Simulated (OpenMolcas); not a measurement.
## Run report: Ti²⁺ complex, multiconfigurational calculation

- system: Ti²⁺ with 6 ligands (F; octahedron, 2.27 Å), embedded in NaF by model potentials and point charges, whose field is part of the energies.
- method: state-averaged SS-CASPT2, IPEA shift 0.25, imaginary shift 0.1 hartree, closed shells 3s 3p of the metal and the valence shells of the ligands correlated, active space 2 electrons in the shell 3d, basis ANO-RCC-VDZP on the metal and ANO-RCC-VDZP on the ligands, DKH2 scalar Hamiltonian, spin-orbit coupling by RASSI with atomic mean-field integrals (OpenMolcas)

## Input file
```
&GATEWAY
Basis set
Ti.ANO-RCC-VDZP.
Ti1 0.0 0.0 0.0 Angstrom
End of basis
Basis set
F.ANO-RCC-VDZP.
L1 2.270000 0.000000 0.000000 Angstrom
L2 0.000000 2.270000 0.000000 Angstrom
L3 0.000000 0.000000 2.270000 Angstrom
End of basis
Basis set
Na.EMB-AIMP.Seijo.6s3p.1s1p.ECP.NaF.
PseudoCharge
* 3 symmetry-unique lattice sites within 7.6 angstrom
End of basis
Basis set
Na.EMB-AIMP.Seijo.0s.0s.ECP.NaF.
PseudoCharge
* 36 symmetry-unique lattice sites within 7.6 angstrom
End of basis
Basis set
F.EMB-AIMP.Seijo.0s.0s.ECP.NaF.
PseudoCharge
* 31 symmetry-unique lattice sites within 7.6 angstrom
End of basis
Symmetry
XYZ
AngMom=0.0 0.0 0.0
AMFI
RICD
XField
1025 Angstrom 0
* Evjen-weighted lattice charges
&SEWARD
&RASSCF
FileOrb=start.orb
Symmetry=1
Spin=3
nActEl=2 0 0
Inactive=18 21
Ras2=5 0
CIRoot=10 10 1
SDav=10
CIMx=300
Iter=150 100
PrWF=0.3
OrbListing=Nothing
MaxOrb=0
LevShft=1.0
>>> COPY $Project.JobIph JOB001
&RASSCF
FileOrb=start.orb
Symmetry=1
Spin=1
nActEl=2 0 0
Inactive=18 21
Ras2=5 0
CIRoot=15 15 1
SDav=15
CIMx=300
Iter=150 100
PrWF=0.3
OrbListing=Nothing
MaxOrb=0
LevShft=1.0
>>> COPY $Project.JobIph JOB002
&RASSI
NrOfJobIphs=2 10 15
1 2 3 4 5 6 7 8 9 10
1 2 3 4 5 6 7 8 9 10 11 12 13 14 15
IphNames
JOB001
JOB002
EJob
SpinOrbit
DIPRint=1.0
SOCoupling=1000.0
Subsets=2
Property=9
'ANGMOM' 1 'ANGMOM' 2 'ANGMOM' 3 'MLTPL  1' 1 'MLTPL  1' 2 'MLTPL  1' 3
'AMFI' 1 'AMFI' 2 'AMFI' 3
SOProperty=3
'ANGMOM' 1 'ANGMOM' 2 'ANGMOM' 3
>>> COPY JOB001 $Project.JobIph
&CASPT2
Multistate=10 1 2 3 4 5 6 7 8 9 10
NoMult
Frozen=5 6
IPEA=0.25
Imaginary=0.1
MaxIter=60
WThr=0.0 0.3 0.05
PrWF=0.5
NoMix
>>> COPY JOB002 $Project.JobIph
&CASPT2
Multistate=15 1 2 3 4 5 6 7 8 9 10 11 12 13 14 15
NoMult
Frozen=5 6
IPEA=0.25
Imaginary=0.1
MaxIter=60
WThr=0.0 0.3 0.05
PrWF=0.5
NoMix
```

The file start.orb holds starting orbitals from an earlier step. A driver script formed the levels outside the program, from RASSI's spin-orbit matrix and the CASPT2 energies (for multi-state variants, the effective Hamiltonian), averaged over the components of each term or state. The log and the time are those of the CASPT2 step.

Command:
```bash
OMP_NUM_THREADS=1 MOLCAS_MEM=2457 MOLCAS_PROJECT=a pymolcas a.inp > a.log  # once for each step of the input, in one work folder
```

## The program's output (extracts)
```
--- CASPT2 ---
Orbital specifications:
      -----------------------

      Symmetry species                           1   2
                                                ag  au
      Frozen orbitals                            5   6
      Inactive orbitals                         13  15
      Active orbitals                            5   0
      Secondary orbitals                        46  52
      Deleted orbitals                           0   0
      Number of basis functions                 69  73
Type of calculation                        SS-CASPT2
      Fock operator                              state-specific
      IPEA shift                                 0.25
      Real shift                                 0.00
      Imaginary shift                            0.10
      The input orbitals will be transformed to quasi-canonical
Reference energy:       -1452.8277508224
      E2 (Non-variational):      -1.4669580196
      Shift correction:          -0.0009206768
      E2 (Variational):          -1.4678786964
      Total energy:           -1454.2956295188
      Residual norm:              0.0000002517
      Reference weight:           0.74640
      Contributions to the CASPT2 correlation energy
      Active & Virtual Only:         -0.0056774717
      One Inactive Excited:          -0.0927024320
      Two Inactive Excited:          -1.3685781159
Reference energy:       -1452.8277508224
      E2 (Non-variational):      -1.4669727575
      Shift correction:          -0.0009207850
      E2 (Variational):          -1.4678935424
      Total energy:           -1454.2956443648
      Residual norm:              0.0000002518
      Reference weight:           0.74639
      Contributions to the CASPT2 correlation energy
      Active & Virtual Only:         -0.0056862218
      One Inactive Excited:          -0.0927084950
      Two Inactive Excited:          -1.3685780407
::    CASPT2 Root  1     Total energy:  -1454.29562952
::    CASPT2 Root  2     Total energy:  -1454.29564436
::    CASPT2 Root  3     Total energy:  -1454.29563617
::    CASPT2 Root  4     Total energy:  -1454.25065793
::    CASPT2 Root  5     Total energy:  -1454.25064721
::    CASPT2 Root  6     Total energy:  -1454.25064955
::    CASPT2 Root  7     Total energy:  -1454.20067418
::    CASPT2 Root  8     Total energy:  -1454.20894508
::    CASPT2 Root  9     Total energy:  -1454.20895338
::    CASPT2 Root 10     Total energy:  -1454.20894474
--- CASPT2 ---
Orbital specifications:
      -----------------------

      Symmetry species                           1   2
                                                ag  au
      Frozen orbitals                            5   6
      Inactive orbitals                         13  15
      Active orbitals                            5   0
      Secondary orbitals                        46  52
      Deleted orbitals                           0   0
      Number of basis functions                 69  73
Type of calculation                        SS-CASPT2
      Fock operator                              state-specific
      IPEA shift                                 0.25
      Real shift                                 0.00
      Imaginary shift                            0.10
      The input orbitals will be transformed to quasi-canonical
Reference energy:       -1452.7736927650
      E2 (Non-variational):      -1.4779611366
      Shift correction:          -0.0009528453
      E2 (Variational):          -1.4789139819
      Total energy:           -1454.2526067469
      Residual norm:              0.0000001304
      Reference weight:           0.74374
      Contributions to the CASPT2 correlation energy
      Active & Virtual Only:         -0.0109717029
      One Inactive Excited:          -0.0936974869
      Two Inactive Excited:          -1.3732919468
Reference energy:       -1452.7736927648
      E2 (Non-variational):      -1.4780084651
      Shift correction:          -0.0009536209
      E2 (Variational):          -1.4789620860
      Total energy:           -1454.2526548508
      Residual norm:              0.0000001296
      Reference weight:           0.74371
      Contributions to the CASPT2 correlation energy
      Active & Virtual Only:         -0.0109707840
      One Inactive Excited:          -0.0937657004
      Two Inactive Excited:          -1.3732719807
::    CASPT2 Root  1     Total energy:  -1454.25260675
::    CASPT2 Root  2     Total energy:  -1454.25265485
::    CASPT2 Root  3     Total energy:  -1454.25255457
::    CASPT2 Root  4     Total energy:  -1454.24952554
::    CASPT2 Root  5     Total energy:  -1454.24953172
::    CASPT2 Root  6     Total energy:  -1454.19809018
::    CASPT2 Root  7     Total energy:  -1454.19810023
::    CASPT2 Root  8     Total energy:  -1454.19806923
::    CASPT2 Root  9     Total energy:  -1454.20686620
::    CASPT2 Root 10     Total energy:  -1454.18558851
::    CASPT2 Root 11     Total energy:  -1454.18556269
::    CASPT2 Root 12     Total energy:  -1454.18569447
::    CASPT2 Root 13     Total energy:  -1454.14738882
::    CASPT2 Root 14     Total energy:  -1454.14740282
::    CASPT2 Root 15     Total energy:  -1454.08457610
```

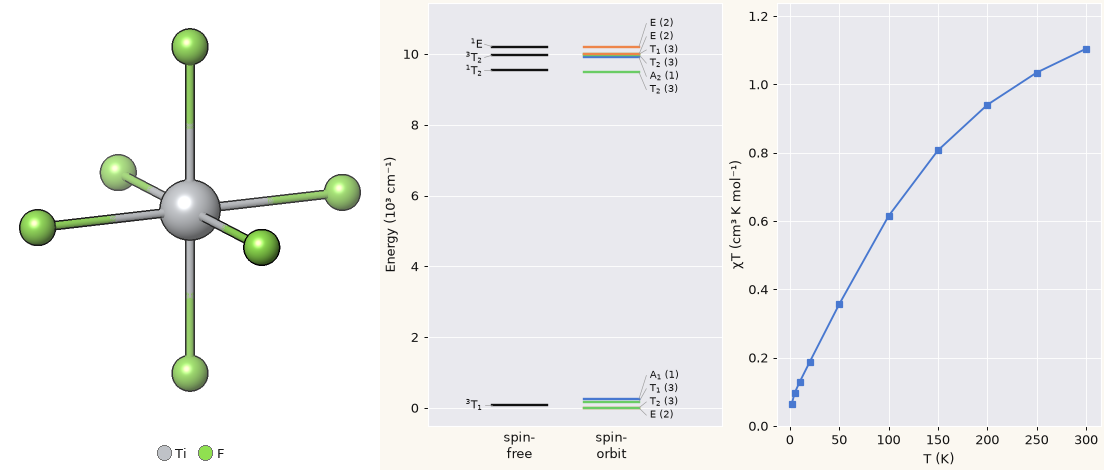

**Figure 1.** Ti²⁺ (3d²) as a dopant in NaF, a cluster with its 6 nearest F⁻ at 2.270 Å (octahedron) embedded in model potentials and point charges; the geometry was set, not optimised, and its levels and susceptibility. Labels give the representation in O, Td, D4 or D3 as the site allows (double group for half-integer spin) where it could be assigned and, in brackets, the degeneracy; spin-free states, where drawn, share the zero of the spin-orbit levels. Powder susceptibility by Van Vleck's formula. The ground level is E, doubly degenerate, 100 % from states of spin multiplicity 3. Its principal g values are all close to zero. The next level lies at 3.0 cm⁻¹ (T₂). The lowest spin-free state is ³T₁, from the free-ion F term; of the same spin there follows at 9,870 cm⁻¹ (³T₂) above it. χT is 0.0646 cm³ K mol⁻¹ at 2 K and 1.10 at 300 K, an effective moment of 2.97 μB.

## Results in brief

```tsv
quantity	value
outcome	converged
energy of the lowest spin-free term	−1454.29564 hartree
energy of the lowest spin-orbit level	−1454.29605 hartree
CASPT2 correlation energy	−1.4679 hartree
largest spread among components of a term	28.9 cm⁻¹
lowest reference weight	0.739
hardware	1 thread of Arm Neoverse V2, 24 GiB of memory available, shared host
wall time	64 s
peak memory	0.18 GiB
```

## Notes

Caveats: the geometry is set by hand, with no relaxation.
